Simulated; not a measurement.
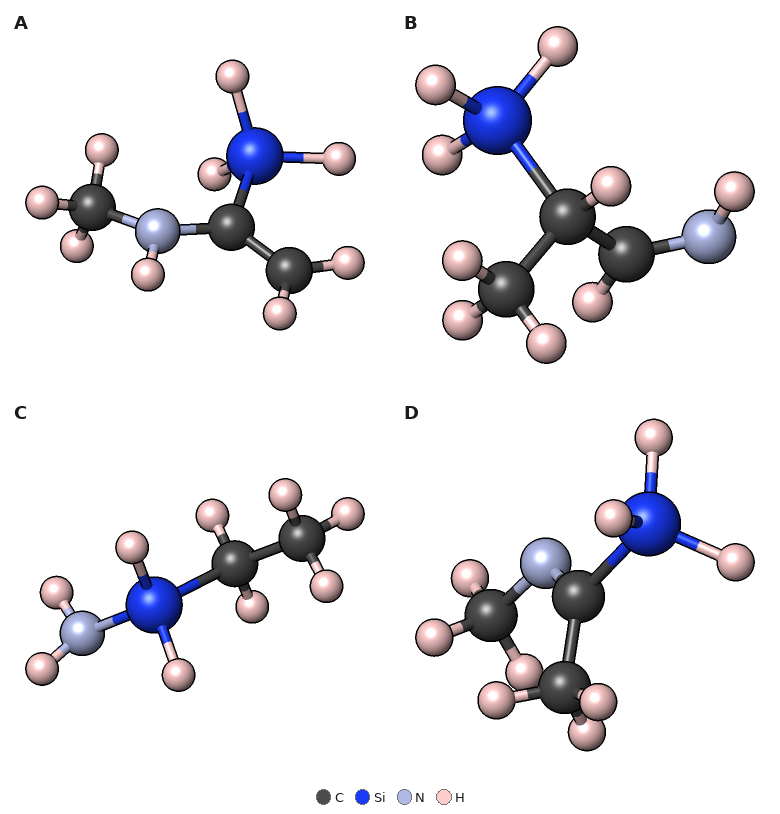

Simulated data, not a measurement (program: the program).

Match each picture to its SMILES.
(1) [H]/N=C\[C@H](C)[SiH3]
(2) CC[SiH2]N
(3) C/N=C(\C)[SiH3]
(4) C=C([SiH3])NC

A is (4), B is (1), C is (2), D is (3).

Time and hardware: 4 timed runs behind this (inputs of 13 to 14 atoms) took 9.5 to 54 s of wall time each, on 4 threads of Arm Neoverse V1. The hosts were shared, and the program was a development build.
